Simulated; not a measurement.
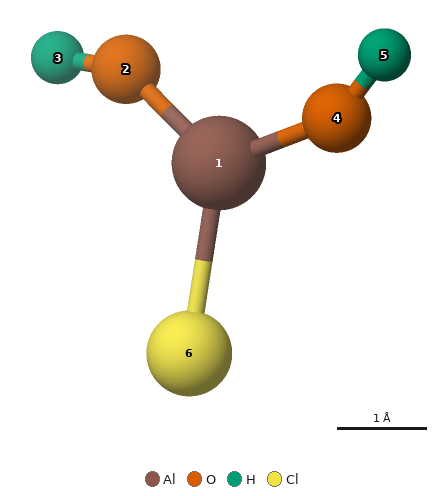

Fig. 1: The starting structure (ball-and-stick view, seen at a tilt; atoms are numbered from 1 in the order of the input). Sticks mark near contacts.

Molecular dynamics, with input and output: AlH₂ClO₂ (part 1 of 2)

System: AlH₂ClO₂.
Method: RKS B3LYP-D4/6-31G.

One setting was made poor on purpose. It belongs to a series of runs on one base structure; here: dynamics from the start. Figures and captions count atoms from 1; the log counts them from 0 in places.

## Input
```yaml
crystal:
  periodic: [false, false, false]
  atoms:
    - { symbol: Al, position_ang: [-0.130865, -0.170753, -0.066121] }
    - { symbol: O, position_ang: [-0.178611, -0.148499, 1.621528] }
    - { symbol: H, position_ang: [-0.687794, -0.058957, 2.425794] }
    - { symbol: O, position_ang: [1.279187, -0.410226, -0.952725] }
    - { symbol: H, position_ang: [2.222185, -0.563211, -0.965776] }
    - { symbol: Cl, position_ang: [-1.961902, 0.118346, -1.215499] }
basis:
  gaussian: { orbitals: "6-31G" }
hamiltonian:
  xc: b3lyp
  dispersion: d4
md:
  timestep: 2.0
  n_steps: 40
  ensemble: nve
  temperature: 1000.0
  initial_velocities: maxwell_boltzmann
  seed: 346924
```

Run as:
```bash
dft run input.yaml --threads 1 --pin off --max-ram 2048MiB --backend cpu --events-out ev --progress --plain --runs-dir out
```

## What the program printed
```
Engine: dft, aarch64-unknown-linux-gnu
Functional definition: B3LYP
  parameter a0 = 0.2
  parameter ax = 0.72
  parameter ac = 0.81
  exchange = (1 - a0 - ax)*slater_x + ax*b88_x + a0*exact_x
  correlation = (1 - ac)*vwn_rpa_c + ac*lyp_c
554 factors; integrals over basis functions are off by at most 1.4e-4 eV
mean field evaluation 1: about -23237.9536 eV, gradient 7.7e1 eV
mean field evaluation 2: about -23211.6368 eV, gradient 1.4e2 eV
mean field evaluation 4: about -23248.3596 eV, gradient 5.7e0 eV
mean field evaluation 8: about -23248.4750 eV, gradient 3.2e-2 eV
mean field -23248.47495875 eV, -854.3656963518 hartree, gradient 4.8e-5 eV, S^2 0.000000; 0 other end points of the search recorded, 0 dependent functions left out
the calculation of the forces begins
reference -23248.47520190 eV, -854.3657052874 hartree; 24, 24 occupied and 24, 24 virtual orbitals, 554 factors
md step     0: t =     0.00 fs  T =  1000.0 K  F+E_penalty+E_count = -23248.65542942 eV  E_kin = 0.517040 eV  conserved = -23248.13838943 eV  (24 SCF iters)
these checks for a lower state are left out or cut short: starts, cluster_reference, orbital_swaps, neighbouring_geometries, increment
554 factors; integrals over basis functions are off by at most 1.5e-4 eV
mean field evaluation 16: about -23248.4190 eV, gradient 5.6e-2 eV
mean field -23248.43770312 eV, -854.3643272325 hartree, gradient 1.9e-5 eV, S^2 0.000000; 0 other end points of the search recorded, 0 dependent functions left out
[... from here on the field's lines of each further geometry are left out, up to the last ...]
md step     1: t =     2.00 fs  T =   948.1 K  F+E_penalty+E_count = -23248.61670025 eV  E_kin = 0.490221 eV  conserved = -23248.12647959 eV  (29 SCF iters, 5 dispersion substeps)
md step     2: t =     4.00 fs  T =   836.7 K  F+E_penalty+E_count = -23248.56449478 eV  E_kin = 0.432613 eV  conserved = -23248.13188141 eV  (29 SCF iters, 5 dispersion substeps)
md step     3: t =     6.00 fs  T =   693.4 K  F+E_penalty+E_count = -23248.48364811 eV  E_kin = 0.358497 eV  conserved = -23248.12515135 eV  (28 SCF iters, 5 dispersion substeps)
md step     4: t =     8.00 fs  T =   589.6 K  F+E_penalty+E_count = -23248.43489962 eV  E_kin = 0.304849 eV  conserved = -23248.13005080 eV  (29 SCF iters, 5 dispersion substeps)
md step     5: t =    10.00 fs  T =   494.7 K  F+E_penalty+E_count = -23248.38319569 eV  E_kin = 0.255756 eV  conserved = -23248.12743950 eV  (28 SCF iters, 5 dispersion substeps)
md step     6: t =    12.00 fs  T =   437.2 K  F+E_penalty+E_count = -23248.35286363 eV  E_kin = 0.226075 eV  conserved = -23248.12678858 eV  (28 SCF iters, 5 dispersion substeps)
md step     7: t =    14.00 fs  T =   428.5 K  F+E_penalty+E_count = -23248.34959904 eV  E_kin = 0.221538 eV  conserved = -23248.12806099 eV  (28 SCF iters, 5 dispersion substeps)
md step     8: t =    16.00 fs  T =   439.0 K  F+E_penalty+E_count = -23248.35339612 eV  E_kin = 0.226960 eV  conserved = -23248.12643616 eV  (28 SCF iters, 5 dispersion substeps)
md step     9: t =    18.00 fs  T =   438.0 K  F+E_penalty+E_count = -23248.35981891 eV  E_kin = 0.226461 eV  conserved = -23248.13335763 eV  (29 SCF iters, 5 dispersion substeps)
md step    10: t =    20.00 fs  T =   402.7 K  F+E_penalty+E_count = -23248.33602182 eV  E_kin = 0.208229 eV  conserved = -23248.12779253 eV  (28 SCF iters, 5 dispersion substeps)
md step    11: t =    22.00 fs  T =   386.6 K  F+E_penalty+E_count = -23248.33209601 eV  E_kin = 0.199871 eV  conserved = -23248.13222513 eV  (29 SCF iters, 5 dispersion substeps)
md step    12: t =    24.00 fs  T =   350.7 K  F+E_penalty+E_count = -23248.30603804 eV  E_kin = 0.181332 eV  conserved = -23248.12470643 eV  (28 SCF iters, 5 dispersion substeps)
md step    13: t =    26.00 fs  T =   341.0 K  F+E_penalty+E_count = -23248.30742345 eV  E_kin = 0.176317 eV  conserved = -23248.13110650 eV  (28 SCF iters, 5 dispersion substeps)
md step    14: t =    28.00 fs  T =   360.4 K  F+E_penalty+E_count = -23248.31236153 eV  E_kin = 0.186329 eV  conserved = -23248.12603294 eV  (29 SCF iters, 5 dispersion substeps)
md step    15: t =    30.00 fs  T =   448.2 K  F+E_penalty+E_count = -23248.36358526 eV  E_kin = 0.231726 eV  conserved = -23248.13185934 eV  (29 SCF iters, 5 dispersion substeps)
md step    16: t =    32.00 fs  T =   527.9 K  F+E_penalty+E_count = -23248.39903027 eV  E_kin = 0.272939 eV  conserved = -23248.12609095 eV  (28 SCF iters, 5 dispersion substeps)
md step    17: t =    34.00 fs  T =   625.8 K  F+E_penalty+E_count = -23248.45589917 eV  E_kin = 0.323583 eV  conserved = -23248.13231570 eV  (26 SCF iters, 5 dispersion substeps)
md step    18: t =    36.00 fs  T =   695.9 K  F+E_penalty+E_count = -23248.48846942 eV  E_kin = 0.359833 eV  conserved = -23248.12863645 eV  (28 SCF iters, 5 dispersion substeps)
md step    19: t =    38.00 fs  T =   752.9 K  F+E_penalty+E_count = -23248.52277879 eV  E_kin = 0.389300 eV  conserved = -23248.13347902 eV  (28 SCF iters, 5 dispersion substeps)
md step    20: t =    40.00 fs  T =   735.9 K  F+E_penalty+E_count = -23248.50697086 eV  E_kin = 0.380478 eV  conserved = -23248.12649295 eV  (28 SCF iters, 5 dispersion substeps)
md step    21: t =    42.00 fs  T =   716.6 K  F+E_penalty+E_count = -23248.50188252 eV  E_kin = 0.370506 eV  conserved = -23248.13137642 eV  (29 SCF iters, 5 dispersion substeps)
md step    22: t =    44.00 fs  T =   680.9 K  F+E_penalty+E_count = -23248.47818494 eV  E_kin = 0.352039 eV  conserved = -23248.12614582 eV  (28 SCF iters, 5 dispersion substeps)
md step    23: t =    46.00 fs  T =   652.3 K  F+E_penalty+E_count = -23248.46985433 eV  E_kin = 0.337289 eV  conserved = -23248.13256543 eV  (28 SCF iters, 5 dispersion substeps)
md step    24: t =    48.00 fs  T =   605.4 K  F+E_penalty+E_count = -23248.43808524 eV  E_kin = 0.313018 eV  conserved = -23248.12506680 eV  (29 SCF iters, 5 dispersion substeps)
md step    25: t =    50.00 fs  T =   612.6 K  F+E_penalty+E_count = -23248.44551634 eV  E_kin = 0.316749 eV  conserved = -23248.12876735 eV  (29 SCF iters, 5 dispersion substeps)
md step    26: t =    52.00 fs  T =   628.6 K  F+E_penalty+E_count = -23248.45220841 eV  E_kin = 0.325002 eV  conserved = -23248.12720690 eV  (29 SCF iters, 5 dispersion substeps)
md step    27: t =    54.00 fs  T =   614.0 K  F+E_penalty+E_count = -23248.44783273 eV  E_kin = 0.317480 eV  conserved = -23248.13035246 eV  (29 SCF iters, 5 dispersion substeps)
md step    28: t =    56.00 fs  T =   558.0 K  F+E_penalty+E_count = -23248.42219016 eV  E_kin = 0.288504 eV  conserved = -23248.13368583 eV  (28 SCF iters, 5 dispersion substeps)
md step    29: t =    58.00 fs  T =   463.2 K  F+E_penalty+E_count = -23248.36702420 eV  E_kin = 0.239509 eV  conserved = -23248.12751508 eV  (29 SCF iters, 5 dispersion substeps)
md step    30: t =    60.00 fs  T =   368.2 K  F+E_penalty+E_count = -23248.32192375 eV  E_kin = 0.190363 eV  conserved = -23248.13156081 eV  (29 SCF iters, 5 dispersion substeps)
md step    31: t =    62.00 fs  T =   282.5 K  F+E_penalty+E_count = -23248.26493797 eV  E_kin = 0.146068 eV  conserved = -23248.11886989 eV  (30 SCF iters, 5 dispersion substeps)
md step    32: t =    64.00 fs  T =   308.5 K  F+E_penalty+E_count = -23248.28867296 eV  E_kin = 0.159488 eV  conserved = -23248.12918458 eV  (30 SCF iters, 5 dispersion substeps)
md step    33: t =    66.00 fs  T =   405.2 K  F+E_penalty+E_count = -23248.33421806 eV  E_kin = 0.209506 eV  conserved = -23248.12471235 eV  (29 SCF iters, 7 dispersion substeps)
md step    34: t =    68.00 fs  T =   568.1 K  F+E_penalty+E_count = -23248.42559341 eV  E_kin = 0.293731 eV  conserved = -23248.13186289 eV  (29 SCF iters, 7 dispersion substeps)
md step    35: t =    70.00 fs  T =   711.3 K  F+E_penalty+E_count = -23248.50085276 eV  E_kin = 0.367764 eV  conserved = -23248.13308916 eV  (28 SCF iters, 7 dispersion substeps)
md step    36: t =    72.00 fs  T =   782.2 K  F+E_penalty+E_count = -23248.53308260 eV  E_kin = 0.404420 eV  conserved = -23248.12866287 eV  (27 SCF iters, 7 dispersion substeps)
md step    37: t =    74.00 fs  T =   804.9 K  F+E_penalty+E_count = -23248.54882990 eV  E_kin = 0.416183 eV  conserved = -23248.13264689 eV  (28 SCF iters, 7 dispersion substeps)
md step    38: t =    76.00 fs  T =   761.6 K  F+E_penalty+E_count = -23248.51788044 eV  E_kin = 0.393766 eV  conserved = -23248.12411446 eV  (28 SCF iters, 7 dispersion substeps)
md step    39: t =    78.00 fs  T =   699.4 K  F+E_penalty+E_count = -23248.49663451 eV  E_kin = 0.361630 eV  conserved = -23248.13500477 eV  (29 SCF iters, 7 dispersion substeps)
the calculation of the forces begins
reference -23248.25679217 eV, -854.3576788779 hartree; 24, 24 occupied and 24, 24 virtual orbitals, 554 factors
554 factors; integrals over basis functions are off by at most 1.6e-4 eV
mean field -23248.25654784 eV, -854.3576698988 hartree, gradient 2.3e-5 eV, S^2 0.000000; 1 other end points of the search recorded, 0 dependent functions left out
the calculation of the forces begins
reference -23248.25679217 eV, -854.3576788779 hartree; 24, 24 occupied and 24, 24 virtual orbitals, 554 factors
md step    40: t =    80.00 fs  T =   593.7 K  F+E_penalty+E_count = -23248.43109022 eV  E_kin = 0.306976 eV  conserved = -23248.12411445 eV  (26 SCF iters, 7 dispersion substeps)
```

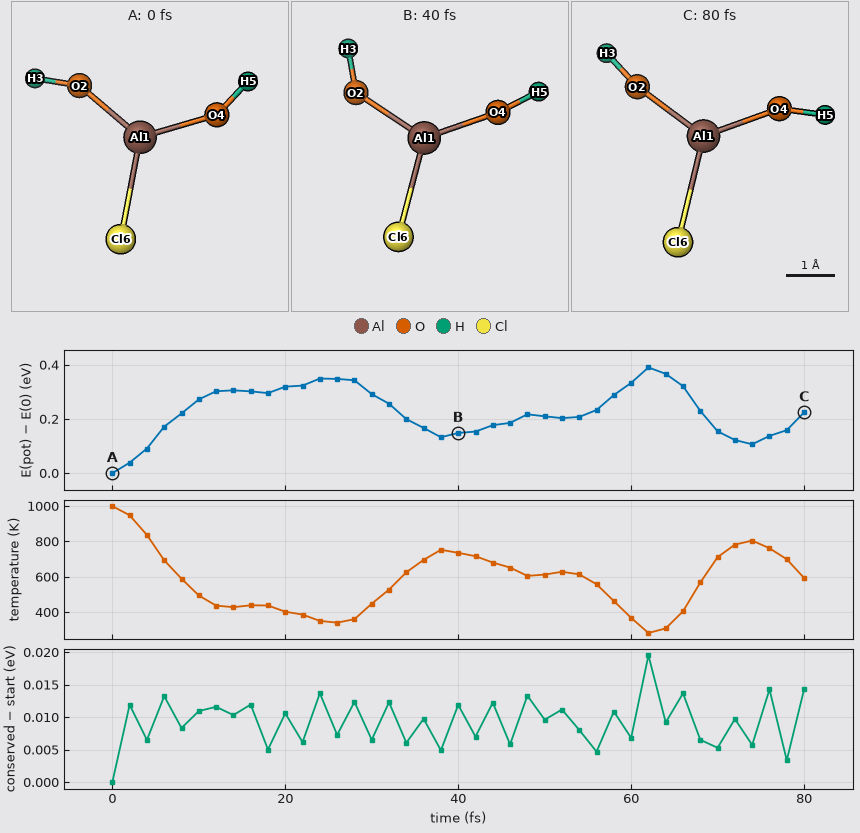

Fig. 2: Frames of the molecular dynamics (ball-and-stick, seen on its broad side) above the curves, on which the letters mark them. The trajectory kept here has 41 frames over 80 fs. The temperature starts at 1000 K, ranges from 283 to 1000 K and averages 598 K over the second half. The potential energy ends 0.224 eV above its first value. The conserved quantity stays within 0.02 eV. After an unweighted best fit of the last frame on the first, the root-mean-square displacement is 0.30 Å.

```
Total energy: -23248.43133455 eV, -854.3640931919 hartree
Atom 0 at    -0.067847    -0.157544    -0.087459 Å, force    -0.808029    -0.031240     1.445101 eV/Å
Atom 1 at    -0.257515    -0.155324     1.646351 Å, force     0.250694     0.101761    -0.804006 eV/Å
Atom 2 at    -0.171990    -0.091969     2.619643 Å, force    -0.004306    -0.082711    -1.407240 eV/Å
Atom 3 at     1.410398    -0.439483    -0.877911 Å, force     0.074435     0.041344    -0.511818 eV/Å
Atom 4 at     1.959003    -0.533822    -1.677555 Å, force    -0.613195     0.103167     0.765349 eV/Å
Atom 5 at    -2.040656     0.124680    -1.229499 Å, force     1.100402    -0.132320     0.512614 eV/Å
Dipole moment:     0.630119    -0.021457     0.172968 e Å
```

## Trajectory as extended XYZ (Å, eV, eV/Å), 41 frames, from step=0 to step=40
```
6
Properties=species:S:1:pos:R:3:forces:R:3 step=0 time_fs=0.0 energy=-23248.65543 temperature=1000.0
Al   -0.1309   -0.1708   -0.0661    0.0126  -0.0045   0.0036
O    -0.1786   -0.1485    1.6215    0.0017   0.0001  -0.0058
H    -0.6878   -0.0590    2.4258    0.0002   0.0003  -0.0012
O     1.2792   -0.4102   -0.9527   -0.0055   0.0027   0.0000
H     2.2222   -0.5632   -0.9658   -0.0046   0.0002   0.0055
Cl   -1.9619    0.1183   -1.2155   -0.0044   0.0012  -0.0021
6
Properties=species:S:1:pos:R:3:forces:R:3 step=1 time_fs=2.0 energy=-23248.61670 temperature=948.1
Al   -0.1299   -0.1760   -0.0701    0.2962  -0.0126   0.6579
O    -0.1971   -0.1426    1.6393    0.6238  -0.1294  -1.8323
H    -0.6053   -0.0655    2.4794   -0.5009   0.0894   0.8729
O     1.2996   -0.4144   -0.9706    0.2894   0.0025   0.2632
H     2.2652   -0.5235   -0.9324   -0.7876   0.0747   0.0245
Cl   -1.9671    0.1206   -1.2149    0.0790  -0.0245   0.0139
6
Properties=species:S:1:pos:R:3:forces:R:3 step=2 time_fs=4.0 energy=-23248.56449 temperature=836.7
Al   -0.1285   -0.1812   -0.0732    0.5268  -0.0073   0.9744
O    -0.2141   -0.1370    1.6527   -0.0055  -0.0166  -0.5358
H    -0.5421   -0.0686    2.5664    0.2416  -0.0636  -1.0365
O     1.3207   -0.4185   -0.9879   -0.6944   0.1478   0.5154
H     2.2780   -0.4810   -0.8982   -0.2312  -0.0100   0.0468
Cl   -1.9722    0.1228   -1.2142    0.1627  -0.0503   0.0356
6
Properties=species:S:1:pos:R:3:forces:R:3 step=3 time_fs=6.0 energy=-23248.48365 temperature=693.4
Al   -0.1263   -0.1865   -0.0749    0.6743   0.0126   1.2006
O    -0.2312   -0.1314    1.6648    0.0651  -0.0358  -0.6463
H    -0.4695   -0.0742    2.6137    0.2405  -0.0783  -1.4094
O     1.3402   -0.4223   -1.0040   -1.7078   0.2238   0.6506
H     2.2820   -0.4389   -0.8621    0.4735  -0.0451   0.1308
Cl   -1.9771    0.1250   -1.2135    0.2544  -0.0772   0.0737
6
Properties=species:S:1:pos:R:3:forces:R:3 step=4 time_fs=8.0 energy=-23248.43490 temperature=589.6
Al   -0.1232   -0.1917   -0.0749    0.6903   0.0570   1.4157
O    -0.2480   -0.1260    1.6753    0.4859  -0.1612  -2.9365
H    -0.3878   -0.0827    2.6070   -0.1381   0.0169   0.4950
O     1.3555   -0.4255   -1.0184   -1.1110   0.2431   0.8927
H     2.3042   -0.3984   -0.8210   -0.2812  -0.0507   0.0063
Cl   -1.9817    0.1270   -1.2127    0.3542  -0.1052   0.1268
6
Properties=species:S:1:pos:R:3:forces:R:3 step=5 time_fs=10.0 energy=-23248.38320 temperature=494.7
Al   -0.1191   -0.1969   -0.0728    0.6305   0.1019   1.3582
O    -0.2637   -0.1209    1.6788    0.4157  -0.1642  -3.0867
H    -0.3114   -0.0906    2.6194   -0.0423  -0.0005   0.5638
O     1.3682   -0.4282   -1.0307   -0.7019   0.3012   1.1358
H     2.3155   -0.3600   -0.7797   -0.7576  -0.1058  -0.1558
Cl   -1.9860    0.1290   -1.2118    0.4556  -0.1325   0.1847
6
Properties=species:S:1:pos:R:3:forces:R:3 step=6 time_fs=12.0 energy=-23248.35286 temperature=437.2
Al   -0.1141   -0.2019   -0.0688    0.5382   0.1284   0.9946
O    -0.2784   -0.1162    1.6748    0.3950  -0.1141  -0.9120
H    -0.2365   -0.0986    2.6532   -0.0214  -0.0562  -1.3951
O     1.3791   -0.4301   -1.0403   -1.3822   0.2861   1.1314
H     2.2979   -0.3255   -0.7444   -0.0857  -0.0859  -0.0640
Cl   -1.9897    0.1308   -1.2107    0.5562  -0.1583   0.2451
6
Properties=species:S:1:pos:R:3:forces:R:3 step=7 time_fs=14.0 energy=-23248.34960 temperature=428.5
Al   -0.1083   -0.2068   -0.0634    0.3660   0.1567   0.5768
O    -0.2921   -0.1118    1.6685    0.4601  -0.1314  -0.9304
H    -0.1625   -0.1086    2.6337   -0.0816  -0.0414  -1.0812
O     1.3867   -0.4313   -1.0472   -1.9256   0.2289   1.0725
H     2.2770   -0.2944   -0.7115    0.5241  -0.0292   0.0535
Cl   -1.9929    0.1325   -1.2093    0.6570  -0.1836   0.3088
6
Properties=species:S:1:pos:R:3:forces:R:3 step=8 time_fs=16.0 energy=-23248.35340 temperature=439.0
Al   -0.1020   -0.2114   -0.0572    0.1163   0.1959   0.1230
O    -0.3048   -0.1077    1.6601    0.1394  -0.1264  -2.5747
H    -0.0916   -0.1203    2.5728    0.2585  -0.0470   0.9657
O     1.3897   -0.4320   -1.0514   -1.1868   0.3318   1.3682
H     2.2761   -0.2644   -0.6766   -0.0786  -0.1470  -0.2497
Cl   -1.9953    0.1339   -1.2076    0.7512  -0.2075   0.3675
6
Properties=species:S:1:pos:R:3:forces:R:3 step=9 time_fs=18.0 energy=-23248.35982 temperature=438.0
Al   -0.0955   -0.2157   -0.0507   -0.1012   0.2117  -0.5947
O    -0.3171   -0.1039    1.6454    0.3542  -0.1215  -0.9804
H    -0.0109   -0.1338    2.5489    0.0182  -0.0290   0.0802
O     1.3898   -0.4319   -1.0524   -0.6580   0.4155   1.5687
H     2.2723   -0.2400   -0.6512   -0.4419  -0.2490  -0.4869
Cl   -1.9970    0.1351   -1.2055    0.8287  -0.2276   0.4131
6
Properties=species:S:1:pos:R:3:forces:R:3 step=10 time_fs=20.0 energy=-23248.33602 temperature=402.7
Al   -0.0892   -0.2197   -0.0452   -0.2910   0.2056  -1.4368
O    -0.3285   -0.1004    1.6284    0.9307  -0.1638   1.1607
H     0.0706   -0.1484    2.5280   -0.6083   0.0502  -1.2162
O     1.3884   -0.4307   -1.0495   -1.0796   0.3004   1.3600
H     2.2515   -0.2251   -0.6444    0.1584  -0.1480  -0.3138
Cl   -1.9977    0.1361   -1.2029    0.8899  -0.2444   0.4461
```

Cost: the B3LYP-D4/6-31G dynamics run behind this (6 atoms in its input) took 71 s on one thread of Arm Neoverse V2, with a peak memory of 0.1 GiB. The host was shared, so the time is rough. The program was a development build.
